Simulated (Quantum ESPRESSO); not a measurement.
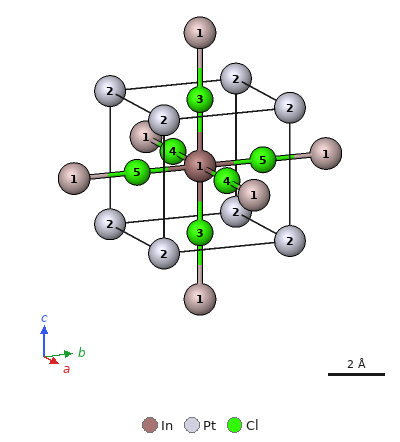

**Figure 1.** The structure (ball-and-stick view of the cell of the calculation, seen slightly off an axis; neighbours outside the cell are drawn fainter; atoms are numbered from 1 in the order of the input). An atom can appear more than once, as a periodic image.

**Relaxation of cell and atoms, with input and output: InPtCl$_{3}$ (part 1 of 3)**

System: InPtCl$_{3}$ (5 atoms in the cell).
Method: Kohn-Sham DFT of a periodic cell, LDA, SPMS 1.0 PBE, no spin polarisation (Quantum ESPRESSO 7.5).

The structure was made by swapping elements on the sites of another compound; it need not be a known phase.

**Output**
```
This program is part of the open-source Quantum ESPRESSO suite
     for quantum simulation of materials; please cite
         "P. Giannozzi et al., J. Phys.:Condens. Matter 21 395502 (2009);
         "P. Giannozzi et al., J. Phys.:Condens. Matter 29 465901 (2017);
         "P. Giannozzi et al., J. Chem. Phys. 152 154105 (2020);
          URL
     in publications or presentations arising from this work. More details at

     IMPORTANT: XC functional enforced from input :
     Exchange-correlation= PZ
                           (   1   1   0   0   0   0   0)
     Any further DFT definition will be discarded
     Please, verify this is what you really want

     Message from routine setup:
     using ibrav=0 with symmetry is DISCOURAGED, use correct ibrav instead

     G-vector sticks info
     --------------------
     sticks:   dense  smooth     PW     G-vecs:    dense   smooth      PW
     Sum        1941    1941    529                64229    64229    9171

     Using Slab Decomposition

     bravais-lattice index     =            0
     lattice parameter (alat)  =       9.3339  a.u.
     unit-cell volume          =     813.1958 (a.u.)^3
     number of atoms/cell      =            5
     number of atomic types    =            3
     number of electrons       =        52.00
     number of Kohn-Sham states=           36
     kinetic-energy cutoff     =      70.0000  Ry
     charge density cutoff     =     280.0000  Ry
     scf convergence threshold =      1.0E-09
     mixing beta               =       0.5000
     number of iterations used =            8  plain     mixing
     energy convergence thresh.=      1.0E-05
     force convergence thresh. =      4.0E-04
     press convergence thresh. =      3.0E-01
     Exchange-correlation= PZ
                           (   1   1   0   0   0   0   0)
     nstep                     =           40

     celldm(1)=   9.333941  celldm(2)=   0.000000  celldm(3)=   0.000000
     celldm(4)=   0.000000  celldm(5)=   0.000000  celldm(6)=   0.000000

     crystal axes: (cart. coord. in units of alat)
               a(1) = (   1.000000   0.000000   0.000000 )
               a(2) = (   0.000000   1.000000   0.000000 )
               a(3) = (   0.000000   0.000000   1.000000 )

     reciprocal axes: (cart. coord. in units 2 pi/alat)
               b(1) = (  1.000000  0.000000  0.000000 )
               b(2) = (  0.000000  1.000000  0.000000 )
               b(3) = (  0.000000  0.000000  1.000000 )

     PseudoPot. # 1 for In read from file:
     49_In_13_2.5_3.1_pbe_n_v1.0.upf
     Pseudo is Norm-conserving + core correction, Zval = 13.0
     Generated using ONCVPSP code by D. R. Hamann
     Using radial grid of 1966 points,  6 beta functions with:
                l(1) =   0
                l(2) =   0
                l(3) =   1
                l(4) =   1
                l(5) =   2
                l(6) =   2

     PseudoPot. # 2 for Pt read from file:
     78_Pt_18_2.2_2.4_pbe_n_v1.0.upf
     Pseudo is Norm-conserving + core correction, Zval = 18.0
     Generated using ONCVPSP code by D. R. Hamann
     Using radial grid of 1376 points,  8 beta functions with:
                l(1) =   0
                l(2) =   0
                l(3) =   1
                l(4) =   1
                l(5) =   2
                l(6) =   2
                l(7) =   3
                l(8) =   3

     PseudoPot. # 3 for Cl read from file:
     17_Cl_7_1.9_1.9_pbe_n_v1.0.upf
     Pseudo is Norm-conserving + core correction, Zval =  7.0
     Generated using ONCVPSP code by D. R. Hamann
     Using radial grid of 1030 points,  6 beta functions with:
                l(1) =   0
                l(2) =   0
                l(3) =   1
                l(4) =   1
                l(5) =   2
                l(6) =   2

     atomic species   valence    mass     pseudopotential
     In               13.00   114.81800     In( 1.00)
     Pt               18.00   195.08400     Pt( 1.00)
     Cl                7.00    35.45000     Cl( 1.00)

     48 Sym. Ops., with inversion, found

                                    s                        frac. trans.

      isym =  1     identity

 cryst.   s( 1) = (     1          0          0      )
                  (     0          1          0      )
                  (     0          0          1      )

 cart.    s( 1) = (  1.0000000  0.0000000  0.0000000 )
                  (  0.0000000  1.0000000  0.0000000 )
                  (  0.0000000  0.0000000  1.0000000 )

      isym =  2     180 deg rotation - cart. axis [0,0,1]

 cryst.   s( 2) = (    -1          0          0      )
                  (     0         -1          0      )
                  (     0          0          1      )

 cart.    s( 2) = ( -1.0000000  0.0000000  0.0000000 )
                  (  0.0000000 -1.0000000  0.0000000 )
                  (  0.0000000  0.0000000  1.0000000 )

      isym =  3     180 deg rotation - cart. axis [0,1,0]

 cryst.   s( 3) = (    -1          0          0      )
                  (     0          1          0      )
                  (     0          0         -1      )

 cart.    s( 3) = ( -1.0000000  0.0000000  0.0000000 )
                  (  0.0000000  1.0000000  0.0000000 )
                  (  0.0000000  0.0000000 -1.0000000 )

      isym =  4     180 deg rotation - cart. axis [1,0,0]

 cryst.   s( 4) = (     1          0          0      )
                  (     0         -1          0      )
                  (     0          0         -1      )

 cart.    s( 4) = (  1.0000000  0.0000000  0.0000000 )
                  (  0.0000000 -1.0000000  0.0000000 )
                  (  0.0000000  0.0000000 -1.0000000 )

      isym =  5     180 deg rotation - cart. axis [1,1,0]

 cryst.   s( 5) = (     0          1          0      )
                  (     1          0          0      )
                  (     0          0         -1      )

 cart.    s( 5) = (  0.0000000  1.0000000  0.0000000 )
                  (  1.0000000  0.0000000  0.0000000 )
                  (  0.0000000  0.0000000 -1.0000000 )

      isym =  6     180 deg rotation - cart. axis [1,-1,0]

 cryst.   s( 6) = (     0         -1          0      )
                  (    -1          0          0      )
                  (     0          0         -1      )

 cart.    s( 6) = (  0.0000000 -1.0000000  0.0000000 )
                  ( -1.0000000  0.0000000  0.0000000 )
                  (  0.0000000  0.0000000 -1.0000000 )

      isym =  7      90 deg rotation - cart. axis [0,0,-1]

 cryst.   s( 7) = (     0         -1          0      )
                  (     1          0          0      )
                  (     0          0          1      )

 cart.    s( 7) = (  0.0000000  1.0000000  0.0000000 )
                  ( -1.0000000  0.0000000  0.0000000 )
                  (  0.0000000  0.0000000  1.0000000 )

      isym =  8      90 deg rotation - cart. axis [0,0,1]

 cryst.   s( 8) = (     0          1          0      )
                  (    -1          0          0      )
                  (     0          0          1      )

 cart.    s( 8) = (  0.0000000 -1.0000000  0.0000000 )
                  (  1.0000000  0.0000000  0.0000000 )
                  (  0.0000000  0.0000000  1.0000000 )

      isym =  9     180 deg rotation - cart. axis [1,0,1]

 cryst.   s( 9) = (     0          0          1      )
                  (     0         -1          0      )
                  (     1          0          0      )

 cart.    s( 9) = (  0.0000000  0.0000000  1.0000000 )
                  (  0.0000000 -1.0000000  0.0000000 )
                  (  1.0000000  0.0000000  0.0000000 )

      isym = 10     180 deg rotation - cart. axis [-1,0,1]

 cryst.   s(10) = (     0          0         -1      )
                  (     0         -1          0      )
                  (    -1          0          0      )

 cart.    s(10) = (  0.0000000  0.0000000 -1.0000000 )
                  (  0.0000000 -1.0000000  0.0000000 )
                  ( -1.0000000  0.0000000  0.0000000 )

      isym = 11      90 deg rotation - cart. axis [0,1,0]

 cryst.   s(11) = (     0          0         -1      )
                  (     0          1          0      )
                  (     1          0          0      )

 cart.    s(11) = (  0.0000000  0.0000000  1.0000000 )
                  (  0.0000000  1.0000000  0.0000000 )
                  ( -1.0000000  0.0000000  0.0000000 )

      isym = 12      90 deg rotation - cart. axis [0,-1,0]

 cryst.   s(12) = (     0          0          1      )
                  (     0          1          0      )
                  (    -1          0          0      )

 cart.    s(12) = (  0.0000000  0.0000000 -1.0000000 )
                  (  0.0000000  1.0000000  0.0000000 )
                  (  1.0000000  0.0000000  0.0000000 )

      isym = 13     180 deg rotation - cart. axis [0,1,1]

 cryst.   s(13) = (    -1          0          0      )
                  (     0          0          1      )
                  (     0          1          0      )

 cart.    s(13) = ( -1.0000000  0.0000000  0.0000000 )
                  (  0.0000000  0.0000000  1.0000000 )
                  (  0.0000000  1.0000000  0.0000000 )

      isym = 14     180 deg rotation - cart. axis [0,1,-1]

 cryst.   s(14) = (    -1          0          0      )
                  (     0          0         -1      )
                  (     0         -1          0      )

 cart.    s(14) = ( -1.0000000  0.0000000  0.0000000 )
                  (  0.0000000  0.0000000 -1.0000000 )
                  (  0.0000000 -1.0000000  0.0000000 )

      isym = 15      90 deg rotation - cart. axis [-1,0,0]

 cryst.   s(15) = (     1          0          0      )
                  (     0          0         -1      )
                  (     0          1          0      )

 cart.    s(15) = (  1.0000000  0.0000000  0.0000000 )
                  (  0.0000000  0.0000000  1.0000000 )
                  (  0.0000000 -1.0000000  0.0000000 )

      isym = 16      90 deg rotation - cart. axis [1,0,0]

 cryst.   s(16) = (     1          0          0      )
                  (     0          0          1      )
                  (     0         -1          0      )

 cart.    s(16) = (  1.0000000  0.0000000  0.0000000 )
                  (  0.0000000  0.0000000 -1.0000000 )
                  (  0.0000000  1.0000000  0.0000000 )

      isym = 17     120 deg rotation - cart. axis [-1,-1,-1]

 cryst.   s(17) = (     0          0          1      )
                  (     1          0          0      )
                  (     0          1          0      )

 cart.    s(17) = (  0.0000000  1.0000000  0.0000000 )
                  (  0.0000000  0.0000000  1.0000000 )
                  (  1.0000000  0.0000000  0.0000000 )

      isym = 18     120 deg rotation - cart. axis [-1,1,1]

 cryst.   s(18) = (     0          0         -1      )
                  (    -1          0          0      )
                  (     0          1          0      )

 cart.    s(18) = (  0.0000000 -1.0000000  0.0000000 )
                  (  0.0000000  0.0000000  1.0000000 )
                  ( -1.0000000  0.0000000  0.0000000 )

      isym = 19     120 deg rotation - cart. axis [1,1,-1]

 cryst.   s(19) = (     0          0         -1      )
                  (     1          0          0      )
                  (     0         -1          0      )

 cart.    s(19) = (  0.0000000  1.0000000  0.0000000 )
                  (  0.0000000  0.0000000 -1.0000000 )
                  ( -1.0000000  0.0000000  0.0000000 )

      isym = 20     120 deg rotation - cart. axis [1,-1,1]

 cryst.   s(20) = (     0          0          1      )
                  (    -1          0          0      )
                  (     0         -1          0      )

 cart.    s(20) = (  0.0000000 -1.0000000  0.0000000 )
                  (  0.0000000  0.0000000 -1.0000000 )
                  (  1.0000000  0.0000000  0.0000000 )

      isym = 21     120 deg rotation - cart. axis [1,1,1]

 cryst.   s(21) = (     0          1          0      )
                  (     0          0          1      )
                  (     1          0          0      )

 cart.    s(21) = (  0.0000000  0.0000000  1.0000000 )
                  (  1.0000000  0.0000000  0.0000000 )
                  (  0.0000000  1.0000000  0.0000000 )

      isym = 22     120 deg rotation - cart. axis [-1,1,-1]

 cryst.   s(22) = (     0         -1          0      )
                  (     0          0         -1      )
                  (     1          0          0      )

 cart.    s(22) = (  0.0000000  0.0000000  1.0000000 )
                  ( -1.0000000  0.0000000  0.0000000 )
                  (  0.0000000 -1.0000000  0.0000000 )

      isym = 23     120 deg rotation - cart. axis [1,-1,-1]

 cryst.   s(23) = (     0         -1          0      )
                  (     0          0          1      )
                  (    -1          0          0      )

 cart.    s(23) = (  0.0000000  0.0000000 -1.0000000 )
                  ( -1.0000000  0.0000000  0.0000000 )
                  (  0.0000000  1.0000000  0.0000000 )

      isym = 24     120 deg rotation - cart. axis [-1,-1,1]

 cryst.   s(24) = (     0          1          0      )
                  (     0          0         -1      )
                  (    -1          0          0      )

 cart.    s(24) = (  0.0000000  0.0000000 -1.0000000 )
                  (  1.0000000  0.0000000  0.0000000 )
                  (  0.0000000 -1.0000000  0.0000000 )

      isym = 25     inversion

 cryst.   s(25) = (    -1          0          0      )
                  (     0         -1          0      )
                  (     0          0         -1      )

 cart.    s(25) = ( -1.0000000  0.0000000  0.0000000 )
                  (  0.0000000 -1.0000000  0.0000000 )
                  (  0.0000000  0.0000000 -1.0000000 )

      isym = 26     inv. 180 deg rotation - cart. axis [0,0,1]

 cryst.   s(26) = (     1          0          0      )
                  (     0          1          0      )
                  (     0          0         -1      )

 cart.    s(26) = (  1.0000000  0.0000000  0.0000000 )
                  (  0.0000000  1.0000000  0.0000000 )
                  (  0.0000000  0.0000000 -1.0000000 )

      isym = 27     inv. 180 deg rotation - cart. axis [0,1,0]

 cryst.   s(27) = (     1          0          0      )
                  (     0         -1          0      )
                  (     0          0          1      )

 cart.    s(27) = (  1.0000000  0.0000000  0.0000000 )
                  (  0.0000000 -1.0000000  0.0000000 )
                  (  0.0000000  0.0000000  1.0000000 )

      isym = 28     inv. 180 deg rotation - cart. axis [1,0,0]

 cryst.   s(28) = (    -1          0          0      )
                  (     0          1          0      )
                  (     0          0          1      )

 cart.    s(28) = ( -1.0000000  0.0000000  0.0000000 )
                  (  0.0000000  1.0000000  0.0000000 )
                  (  0.0000000  0.0000000  1.0000000 )

      isym = 29     inv. 180 deg rotation - cart. axis [1,1,0]

 cryst.   s(29) = (     0         -1          0      )
                  (    -1          0          0      )
                  (     0          0          1      )

 cart.    s(29) = (  0.0000000 -1.0000000  0.0000000 )
                  ( -1.0000000  0.0000000  0.0000000 )
                  (  0.0000000  0.0000000  1.0000000 )

      isym = 30     inv. 180 deg rotation - cart. axis [1,-1,0]

 cryst.   s(30) = (     0          1          0      )
                  (     1          0          0      )
                  (     0          0          1      )

 cart.    s(30) = (  0.0000000  1.0000000  0.0000000 )
                  (  1.0000000  0.0000000  0.0000000 )
                  (  0.0000000  0.0000000  1.0000000 )

      isym = 31     inv.  90 deg rotation - cart. axis [0,0,-1]

 cryst.   s(31) = (     0          1          0      )
                  (    -1          0          0      )
                  (     0          0         -1      )

 cart.    s(31) = (  0.0000000 -1.0000000  0.0000000 )
                  (  1.0000000  0.0000000  0.0000000 )
                  (  0.0000000  0.0000000 -1.0000000 )

      isym = 32     inv.  90 deg rotation - cart. axis [0,0,1]
```

The LDA cell relaxation behind this (5 atoms in its input) needed 82 s of wall time on one thread of Intel Xeon 6975P-C (Granite Rapids). The command was `OMP_NUM_THREADS=1 pw.x -in pw.in > pw.out`. The host was shared, so the time is rough.
